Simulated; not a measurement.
# λ, α²F and ρ(T) of CdAg in the L10 ordering

Question: is the lattice of CdAg in the L10 ordering stable, and if so, what are its coupling constant and resistivity?

Main program and level: unnamed code; DFT PBE, scalar-relativistic, plane waves, PAW.

The structure was built from a prototype and need not be the compound's stable phase.

## Step 1: The starting structure

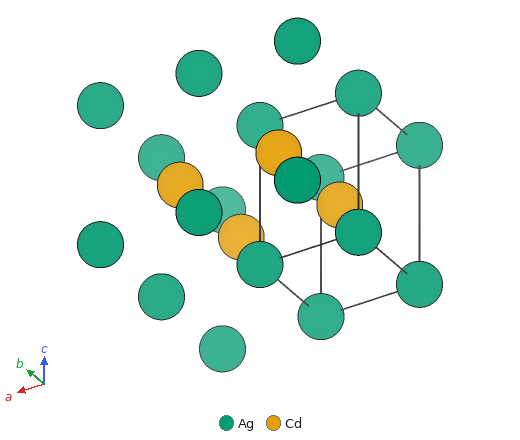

The cell as given, from a free direction (silver teal, cadmium orange). 2×2×1 cells are drawn. Some periodic images of atoms are drawn too.

## Step 2: Relaxing cell and atoms

Lattice constant and positions set the bands and the force constants, so the cell is relaxed first.

Input file input.yaml:

```yaml
crystal:
  lattice:
    - [3.01387, 0.0, 0.0]
    - [0.0, 3.01387, 0.0]
    - [0.0, 0.0, 4.2623]
  atoms:
    - { symbol: Ag, position: [0.0, 0.0, 0.0] }
    - { symbol: Cd, position: [0.5, 0.5, 0.5] }
kpoints:
  mp_grid: { grid: [10, 10, 8] }
hamiltonian:
  xc: pbe
scf:
  occupations: { method: gaussian, width: 0.1 }
output:
  forces: true
  stress: true
  eigenvalues: true
relax:
  adjacent_minimum: "off"
  f_tol: 0.005
  max_steps: 80
  cell: { stress_tol: 0.05 }
```

Command:

```bash
> dft run input.yaml --threads 4 --pin off --max-ram 8192MiB --backend cpu --events-out ev --progress --plain --runs-dir out
```

Numbers of over 12 decimals in the logs are rounded to 6 here.

Output:

```text
Engine: dft, aarch64-unknown-linux-gnu
Pseudopotentials: kind: paw
Pseudopotential: Ag, paw, valence charge 19, recommended cutoff 420 eV (normal), Ag.paw
Pseudopotential: Cd, paw, valence charge 20, recommended cutoff 420 eV (normal), Cd.paw
Functional definition: PBE
  parameter kappa = 0.804
  parameter beta = 0.066725
  exchange = pbe_x(kappa = kappa, mu = beta*pi^2/3)
  correlation = pbe_c(beta = beta)
Crystal: 2 atoms, lattice volume = 38.716 Å³
Basis set: ecut = 420 eV, 727 PW (Γ), exchange–correlation on 48×48×60 points (8 copies of the dense FFT grid, shifted against one another)
Bands: 24, of which v1, the nominal top of the filled ones, is band 20 counted from 1 (19 counted from 0)
Symmetry: 16 space group operations
Space group: P4/mmm (ITA 123), of the structure as read, at distance tolerance 3.4e-5 Å
k-points: 105 of 800
Non-local potential: Ag, projectors of the file, l = 0: 3, l = 1: 2, l = 2: 2, l = 3: 1
Non-local potential: Cd, projectors of the file, l = 0: 3, l = 1: 2, l = 2: 2, l = 3: 1
PAW form: soft (Blöchl's): semilocal exchange-correlation on the pseudo side does not see the compensation charge
PAW one-centre angular grid: Ag, 590 points (default); XC on 64 Gauss nodes
PAW one-centre angular grid: Cd, 590 points (default); XC on 64 Gauss nodes
Initial density: superposition of atomic densities (neutral atoms: chi_scale 0, normalization atom), corrected by the library's trained network
Initial wavefunctions: pseudopotential atomic-orbital guess
Functional: x = pbe(κ = 0.804, μ = 0.219515), c = pbe(β = 0.066725)
SCF iter   1: F=—  HF=-15845.112135 eV  |F-HF|=—  |Δ(HF+E_count)|=         —  Δρ=9.96e-4  dr2=2.90e-4  ethr=1.77e-3  ⟨swp⟩=5.1  Hψ=9475  notcnv=0
preconditioner: auto → Kerker (q_TF=auto, 2.732 Å⁻¹)  [metal: Δε(μ)=0.045 eV  Ē_g=12.692 eV  σ=0.100 eV  W_gap=0.24  n_scr=14 (ndim 8)  ℏωp=28.6 eV  f_vac=0.000  D(μ)=0.70/eV (n_scr^D=2)]
SCF iter   2: F=—  HF=-15845.112768 eV  |F-HF|=—  |Δ(HF+E_count)|=   6.32e-4  Δρ=6.21e-4  dr2=1.55e-4  ethr=7.43e-7  ⟨swp⟩=3.1  Hψ=5903  notcnv=0
SCF iter   3: F=—  HF=-15845.112782 eV  |F-HF|=—  |Δ(HF+E_count)|=   1.47e-5  Δρ=1.38e-4  dr2=1.42e-5  ethr=3.97e-7  ⟨swp⟩=2.4  Hψ=3415  notcnv=0
SCF iter   4: F=—  HF=-15845.112771 eV  |F-HF|=—  |Δ(HF+E_count)|=   1.10e-5  Δρ=4.23e-5  dr2=1.34e-6  ethr=3.63e-8  ⟨swp⟩=1.6  Hψ=2587  notcnv=0
SCF iter   5: F=—  HF=-15845.112771 eV  |F-HF|=—  |Δ(HF+E_count)|=   2.14e-7  Δρ=1.35e-5  dr2=1.03e-7  ethr=3.45e-9  ⟨swp⟩=2.1  Hψ=3239  notcnv=0
SCF iter   6: F=-15845.112771 eV  HF=-15845.112771 eV  |F-HF|=7.72e-9  |Δ(HF+E_count)|=   1.41e-8  Δρ=8.11e-6  dr2=1.90e-8  ethr=2.56e-10  ⟨swp⟩=5.0  Hψ=8183  notcnv=0
SCF 1 converged in 6 iterations: F = -15845.112771 eV  dr2 = 1.90e-8
  greatest PAW one-centre occupation: 1.000 electrons in one spin orbital (limit 2), on the Ag atom at site 0 (counted from 0), in its partial waves of l = 0
relax step   1: F+E_penalty+E_count = -15845.11277097 eV  Δ(F+E_penalty+E_count) = +0.000e0 eV  max|allowed force component| = 5.438e-29 eV/Å  Δτ_max = 0.0000 Å  P = +0.307 GPa  Ω = 38.716 Å³  (6 SCF iters, dr2 threshold 1.00e-7 eV, accepted)
Crystal: 2 atoms, lattice volume = 38.967 Å³
Basis set: ecut = 420 eV, 751 PW (Γ), exchange–correlation on 48×48×60 points (8 copies of the dense FFT grid, shifted against one another)
Initial density: handed on by an earlier stage of this run
Initial wavefunctions: those handed on with the density
iter 1 solved again at ethr=4.02e-7 eV; its pass at ethr=3.10e-3 eV (dr2=1.57e-4 eV) is discarded
SCF iter   1: F=—  HF=-15845.115346 eV  |F-HF|=—  |Δ(HF+E_count)|=         —  Δρ=7.21e-4  dr2=1.92e-4  ethr=4.02e-7  ⟨swp⟩=2.5  Hψ=14286  notcnv=0
preconditioner: auto → none  [insulator: Δε(μ)=0.103 eV  Ē_g=12.646 eV  σ=0.100 eV  W_gap=0.53  n_scr=14 (ndim 8)  ℏωp=28.5 eV  f_vac=0.000  D(μ)=0.85/eV (n_scr^D=2)  ε∞_Penn≈6.1]
SCF iter   2: F=—  HF=-15845.115332 eV  |F-HF|=—  |Δ(HF+E_count)|=   1.46e-5  Δρ=4.76e-4  dr2=6.94e-5  ethr=4.02e-7  ⟨swp⟩=2.0  Hψ=4043  notcnv=0
SCF iter   3: F=—  HF=-15845.115317 eV  |F-HF|=—  |Δ(HF+E_count)|=   1.49e-5  Δρ=1.85e-4  dr2=9.30e-6  ethr=1.78e-7  ⟨swp⟩=2.0  Hψ=3316  notcnv=0
SCF iter   4: F=—  HF=-15845.115316 eV  |F-HF|=—  |Δ(HF+E_count)|=   6.50e-7  Δρ=6.74e-5  dr2=1.11e-6  ethr=2.39e-8  ⟨swp⟩=2.6  Hψ=3715  notcnv=0
SCF iter   5: F=-15845.115316 eV  HF=-15845.115316 eV  |F-HF|=1.43e-8  |Δ(HF+E_count)|=   1.22e-7  Δρ=1.56e-5  dr2=2.74e-8  ethr=5.13e-10  ⟨swp⟩=5.0  Hψ=10076  notcnv=0
SCF 2 converged in 5 iterations: F = -15845.115316 eV  dr2 = 2.74e-8
relax step   2: F+E_penalty+E_count = -15845.11531614 eV  Δ(F+E_penalty+E_count) = -2.545e-3 eV  max|allowed force component| = 5.206e-29 eV/Å  Δτ_max = 0.0000 Å  P = -0.213 GPa  Ω = 38.967 Å³  energy of the carried Pulay correction = -1.028e-4 eV  (5 SCF iters, dr2 threshold 2.00e-7 eV, accepted)
Crystal: 2 atoms, lattice volume = 38.652 Å³
Basis set: ecut = 420 eV, 757 PW (Γ), exchange–correlation on 48×48×60 points (8 copies of the dense FFT grid, shifted against one another)
iter 1 solved again at ethr=2.46e-6 eV; its pass at ethr=3.10e-3 eV (dr2=9.58e-4 eV) is discarded
SCF iter   1: F=—  HF=-15845.122612 eV  |F-HF|=—  |Δ(HF+E_count)|=         —  Δρ=1.71e-3  dr2=8.70e-4  ethr=2.46e-6  ⟨swp⟩=2.2  Hψ=13885  notcnv=0
preconditioner: auto → Kerker (q_TF=auto, 2.732 Å⁻¹)  [metal: Δε(μ)=0.053 eV  Ē_g=12.675 eV  σ=0.100 eV  W_gap=0.29  n_scr=14 (ndim 8)  ℏωp=28.6 eV  f_vac=0.000  D(μ)=0.78/eV (n_scr^D=2)]
SCF iter   2: F=—  HF=-15845.122473 eV  |F-HF|=—  |Δ(HF+E_count)|=   1.39e-4  Δρ=9.72e-4  dr2=2.63e-4  ethr=2.23e-6  ⟨swp⟩=1.4  Hψ=2574  notcnv=0
SCF iter   3: F=—  HF=-15845.122426 eV  |F-HF|=—  |Δ(HF+E_count)|=   4.74e-5  Δρ=2.99e-4  dr2=3.49e-5  ethr=6.74e-7  ⟨swp⟩=1.8  Hψ=3516  notcnv=0
SCF iter   4: F=—  HF=-15845.122420 eV  |F-HF|=—  |Δ(HF+E_count)|=   5.83e-6  Δρ=8.07e-5  dr2=2.34e-6  ethr=8.95e-8  ⟨swp⟩=2.0  Hψ=3118  notcnv=0
SCF iter   5: F=—  HF=-15845.122420 eV  |F-HF|=—  |Δ(HF+E_count)|=   7.48e-8  Δρ=1.90e-5  dr2=2.04e-7  ethr=6.00e-9  ⟨swp⟩=2.2  Hψ=3500  notcnv=0
SCF iter   6: F=-15845.122420 eV  HF=-15845.122420 eV  |F-HF|=1.51e-8  |Δ(HF+E_count)|=   3.44e-8  Δρ=7.45e-6  dr2=2.36e-8  ethr=5.13e-10  ⟨swp⟩=3.9  Hψ=7340  notcnv=0
SCF 3 converged in 6 iterations: F = -15845.122420 eV  dr2 = 2.36e-8
relax step   3: F+E_penalty+E_count = -15845.12241983 eV  Δ(F+E_penalty+E_count) = -7.104e-3 eV  max|allowed force component| = 1.735e-29 eV/Å  Δτ_max = 0.0000 Å  P = +0.412 GPa  Ω = 38.652 Å³  energy of the carried Pulay correction = +2.993e-5 eV  (6 SCF iters, dr2 threshold 2.00e-7 eV, accepted)
[...]
relax step   4: F+E_penalty+E_count = -15845.13487979 eV  Δ(F+E_penalty+E_count) = -1.246e-2 eV  max|allowed force component| = 1.183e-29 eV/Å  Δτ_max = 0.0000 Å  P = +0.495 GPa  Ω = 38.620 Å³  energy of the carried Pulay correction = +4.621e-5 eV  (5 SCF iters, dr2 threshold 2.00e-7 eV, accepted)
[...]
relax step   5: F+E_penalty+E_count = -15845.13322956 eV  Δ(F+E_penalty+E_count) = +1.650e-3 eV  max|allowed force component| = 9.072e-29 eV/Å  Δτ_max = 0.0000 Å  P = -0.165 GPa  Ω = 38.946 Å³  energy of the carried Pulay correction = -8.454e-5 eV  (6 SCF iters, dr2 threshold 2.00e-7 eV, rejected (line search))
[...]
relax step   6: F+E_penalty+E_count = -15845.13780615 eV  Δ(F+E_penalty+E_count) = -2.926e-3 eV  max|allowed force component| = 3.155e-30 eV/Å  Δτ_max = 0.0000 Å  P = -0.088 GPa  Ω = 38.920 Å³  energy of the carried Pulay correction = -7.593e-5 eV  (9 SCF iters, accepted)
[...]
relax step   7: F+E_penalty+E_count = -15845.13779780 eV  Δ(F+E_penalty+E_count) = +8.342e-6 eV  max|allowed force component| = 7.889e-31 eV/Å  Δτ_max = 0.0000 Å  P = -0.554 GPa  Ω = 39.172 Å³  energy of the carried Pulay correction = -1.811e-4 eV  (5 SCF iters, dr2 threshold 2.00e-7 eV, accepted)
[...]
relax step   8: F+E_penalty+E_count = -15845.13860654 eV  Δ(F+E_penalty+E_count) = -8.087e-4 eV  max|allowed force component| = 0.000e0 eV/Å  Δτ_max = 0.0000 Å  P = +0.046 GPa  Ω = 38.849 Å³  energy of the carried Pulay correction = -4.733e-5 eV  (5 SCF iters, dr2 threshold 2.00e-7 eV, accepted)
[...]
relax step   9: F+E_penalty+E_count = -15845.13860910 eV  Δ(F+E_penalty+E_count) = -2.560e-6 eV  max|allowed force component| = 3.114e-28 eV/Å  Δτ_max = 0.0000 Å  P = -0.002 GPa  Ω = 38.874 Å³  energy of the carried Pulay correction = -5.770e-5 eV  (5 SCF iters, dr2 threshold 1.34e-8 eV, accepted)
Basis set: ecut = 420 eV, 781 PW (Γ), exchange–correlation on 48×48×54 points (8 copies of the dense FFT grid, shifted against one another)
Initial wavefunctions: pseudopotential atomic-orbital guess (no wavefunctions were taken with the density)
iter 1 solved again at ethr=1.06e-8 eV; its pass at ethr=3.10e-3 eV (dr2=4.14e-6 eV) is discarded
SCF iter   1: F=—  HF=-15845.138429 eV  |F-HF|=—  |Δ(HF+E_count)|=         —  Δρ=2.92e-4  dr2=3.10e-6  ethr=1.06e-8  ⟨swp⟩=3.4  Hψ=16493  notcnv=0
preconditioner: auto → Kerker (q_TF=auto, 2.730 Å⁻¹)  [metal: Δε(μ)=0.029 eV  Ē_g=12.624 eV  σ=0.100 eV  W_gap=0.16  n_scr=14 (ndim 8)  ℏωp=28.6 eV  f_vac=0.000  D(μ)=0.62/eV (n_scr^D=2)]
SCF iter   2: F=—  HF=-15845.138499 eV  |F-HF|=—  |Δ(HF+E_count)|=   7.02e-5  Δρ=1.52e-4  dr2=8.55e-7  ethr=7.94e-9  ⟨swp⟩=1.0  Hψ=2550  notcnv=0
SCF iter   3: F=—  HF=-15845.138516 eV  |F-HF|=—  |Δ(HF+E_count)|=   1.65e-5  Δρ=5.72e-6  dr2=5.56e-9  ethr=2.19e-9  ⟨swp⟩=2.1  Hψ=4023  notcnv=0
SCF iter   4: F=—  HF=-15845.138516 eV  |F-HF|=—  |Δ(HF+E_count)|=   2.38e-9  Δρ=2.18e-6  dr2=4.84e-10  ethr=1.43e-11  ⟨swp⟩=2.0  Hψ=4268  notcnv=0
SCF iter   5: F=-15845.138516 eV  HF=-15845.138516 eV  |F-HF|=1.82e-11  |Δ(HF+E_count)|=   1.37e-9  Δρ=3.19e-7  dr2=1.90e-11  ethr=1.00e-12  ⟨swp⟩=4.0  Hψ=11579  notcnv=0
SCF 10 converged in 5 iterations: F = -15845.138516 eV  dr2 = 1.90e-11
relax step  10: F+E_penalty+E_count = -15845.13851573 eV  Δ(F+E_penalty+E_count) = +9.337e-5 eV  max|allowed force component| = 4.090e-28 eV/Å  Δτ_max = 0.0000 Å  P = -0.023 GPa  Ω = 38.874 Å³  stress off target by 2.87e-2 GPa  SCF on the basis re-selected at this cell (its energy is not comparable with the rows above)  (5 SCF iters)
basis re-selected at this cell: Δ(F+E_penalty+E_count) = +9.337e-5 eV, ΔP = -0.021 GPa vs the last step (what re-selecting the basis moved, of the pressure what is left beyond the Pulay correction that the steps carried, after the strain that the cell walked since its last selection, with what the two solves' SCF thresholds leave and, on support functions, any second-order correction that the steps lacked; it is no measure of the basis error at this ecutwfc). The dense FFT grid was sized anew with the basis: this SCF ran on 24×24×27 points, the steps before it on 24×24×30, so part of this shift can come from that change (see relax.cell in the input reference). [rest of the remark cut]
SCF converged after 5 iterations
Free energy (F): -15845.138516 eV
Harris-Foulkes:  -15845.138516 eV  (|F-HF|=1.82e-11)
Internal energy: -15845.135409 eV  (E = F + TS)
E sigma→0 (E₀):  -15845.136963 eV
Entropy (-TS):   -0.003106 eV (-1.553 meV/atom)
Fermi energy:    15.844137 eV
--- Per-component energies (eV) ---
  E_band       = -639.564132
  E_kinetic    = 1031.381716
  E_local      = -5142.076781  (includes V_loc(G=0)·N_el)
  E_nonlocal   = 112.049002
  E_hartree    = 2382.770796
  E_xc         = -361.968146
  E_vxc        = -457.045471  (∫ρ·V_xc dr)
  E_paw        = -7983.878240  (= ΣΔE_a)
  E_vpaw       = -949.414596  (= ΣTr[D̂ρ^β])
  E_aug_tail   = 0.000339  (compensation charges beyond the density's cutoff)
  E_ewald      = -5883.414095
  E_smearing   = -0.003106  (= −TS)
  E_closure    = 0.000000  (closes the sum)
  Σ components = -15845.138516   (vs F -15845.138516, Δ=0.00e0)
--- Forces (eV/Å), atoms counted from 1 ---
  atom   1  Ag     0.00000000     0.00000000     0.00000000
  atom   2  Cd    -0.00000000    -0.00000000     0.00000000
  max |Σ_I F_I| component: 6.08e-28 eV/Å
--- Stress (GPa, compression-positive) ---
       -0.028714      -0.000000      -0.000000
       -0.000000      -0.028714      -0.000000
       -0.000000      -0.000000      -0.011529
  P = ⅓ Tr σ = -0.0230 GPa (-0.230 kbar)
--- Band table (eV; the first three rows and the last of 105) ---
  k-point 0: bands = [... 16 lower, 11.5624, 11.5624, 11.7284, 17.5184, 21.7616, 22.6301, 22.6301, 27.8556]
  k-point 1: bands = [... 16 lower, 11.5097, 11.5097, 11.7203, 16.3070, 22.9215, 22.9215, 23.2569, 27.8587]
  k-point 2: bands = [... 16 lower, 11.3856, 11.3856, 11.7006, 14.3552, 23.7552, 23.7552, 26.0751, 27.9069]
  k-point 104: bands = [... 16 lower, 11.6078, 12.1266, 18.2955, 19.3909, 19.3909, 19.6998, 19.6998, 20.3221]
--- Relaxed structure (9 steps of the walk, 8 accepted, 1 SCFs on fresh bases) ---
  F+E_penalty+E_count = -15845.13851573 eV   max|allowed force component| = 4.090e-28 eV/Å   (the final SCF, on the basis selected at the relaxed cell)
  cell:  # Å, volume = 38.8739 Å³
    - [3.162191, 0, 0.0]
    - [0, 3.162191, 0.0]
    - [0.0, 0.0, 3.887598]
  atoms:
    - { symbol: Ag, position: [0, 0, 0.0] }
    - { symbol: Cd, position: [0.5, 0.5, 0.500000] }
```

It took 11 s on 4 threads of Arm Neoverse V2, shared host; peak memory 0.4 GiB; 42 s of CPU time.

Step by step:

```tsv
step	energy less that of the first step (eV)	largest force component (eV/Å)	pressure (GPa)	volume (Å³)
1	0.0000	0.0000	0.31	38.72
2	-0.0025	0.0000	-0.21	38.97
3	-0.0096	0.0000	0.41	38.65
4	-0.0221	0.0000	0.50	38.62
5	-0.0205	0.0000	-0.17	38.95
6	-0.0250	0.0000	-0.09	38.92
7	-0.0250	0.0000	-0.55	39.17
8	-0.0258	0.0000	0.05	38.85
9	-0.0258	0.0000	0.00	38.87
10*	-0.0257	0.0000	-0.02	38.87
```

Relaxation steps marked * repeat the geometry before them on a plane-wave basis chosen anew for their cell, so energy and pressure can jump there. Relaxation step 5 was tried and not accepted.

Forces are held to the 16 operations that the run works with; a distortion that breaks them can't arise in this run.

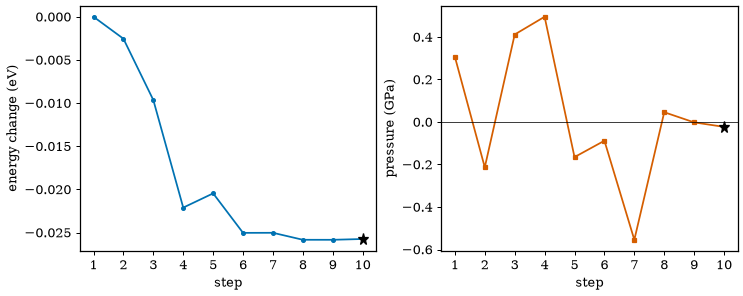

Energy and pressure along the relaxation. Stars mark steps on a basis chosen anew.

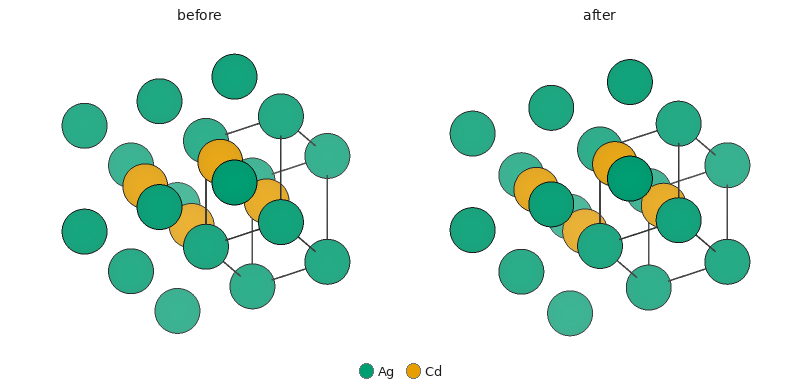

Before and after, at one scale.

```tsv
conventional cell, symmetrised	before	after	change
a (Å)	3.014	3.162	+4.9 %
b (Å)	3.014	3.162	+4.9 %
c (Å)	4.262	3.888	-8.8 %
volume (Å³/atom)	19.36	19.44	+0.4 %
```

The relaxed structure:

```xyz
2
Lattice="3.1622 0.0000 0.0000 0.0000 3.1622 0.0000 0.0000 0.0000 3.8876" Properties=species:S:1:pos:R:3 pbc="T T T"
Ag    0.0000    0.0000    0.0000
Cd    1.5811    1.5811    1.9438
```

Numbers from this step:

* pressure: -0.02299 GPa
* volume per atom: 19.44 Å³
* metallic on mesh: yes
* gap on the k-mesh: 0 eV

The largest force is now zero by symmetry and the largest stress component 0.029 GPa.

## Step 3: Relaxing tightly for phonons

No force is left; the cell is relaxed once more with another smearing and tight thresholds.

input.yaml, the sections that differ from step 2:

```yaml
crystal:
  lattice:
    - [3.1621911999, 0.0, 0.0]
    - [0.0, 3.1621911999, 0.0]
    - [0.0, 0.0, 3.8875979441]
  atoms:
    - { symbol: Ag, position: [0.0, 0.0, 0.0] }
    - { symbol: Cd, position: [0.5, 0.5, 0.5] }
scf:
  occupations: { method: methfessel_paxton, width: 0.2 }
relax:
  adjacent_minimum: "off"
  f_tol: 0.001
  max_steps: 60
  cell: { stress_tol: 0.01 }
# kpoints, hamiltonian, output: as in step 2
```

Output:

```text
[the first part of the log is left out]
  E_hartree    = 2382.434203
  E_xc         = -361.973093
  E_vxc        = -457.052263  (∫ρ·V_xc dr)
  E_paw        = -7983.877838  (= ΣΔE_a)
  E_vpaw       = -949.414117  (= ΣTr[D̂ρ^β])
  E_aug_tail   = 0.000339  (compensation charges beyond the density's cutoff)
  E_ewald      = -5883.954945
  E_smearing   = -0.000265  (= −TS)
  E_closure    = -0.000000  (closes the sum)
  Σ components = -15845.137217   (vs F -15845.137217, Δ=0.00e0)
[...]
--- Stress (GPa, compression-positive) ---
       -0.000017       0.000000       0.000000
        0.000000      -0.000017      -0.000000
        0.000000      -0.000000       0.000688
  P = ⅓ Tr σ = 0.0002 GPa (0.002 kbar)
--- Band table (eV; the first three rows and the last of 105) ---
[...]
--- Relaxed structure (3 steps of the walk, 3 accepted, 1 SCFs on fresh bases) ---
[...]
cell:  # Å, volume = 38.8631 Å³
    - [3.161780, 0, 0]
    - [0, 3.161780, 0]
    - [0, 0, 3.887537]
  atoms:
    - { symbol: Ag, position: [0, 0, 0] }
    - { symbol: Cd, position: [0.5, 0.5, 0.5] }
```

Wall time 4.2 s (4 threads); peak memory 0.4 GiB.

Little changed from the start: no atom moved by 0.005 Å and no cell edge by 0.1 %.

Numbers from this step:

| Item | Value |
| --- | --- |
| pressure | 2.18e-4 GPa |
| volume per atom | 19.43 Å³ |

The largest force is now zero by symmetry and the largest stress component 6.9e-4 GPa, small enough for phonons.

(Continued in part 2 of 4.)

[Logs are printed without paths, hosts, clocks, repeated set-up lines and the standing remarks that a program may print on its own settings, such as how far it seeks lower states.]

[Hosts, paths, dates, database ids (printed as entryN), source tags and the programs' standing remarks are cut or masked in the printed files.]
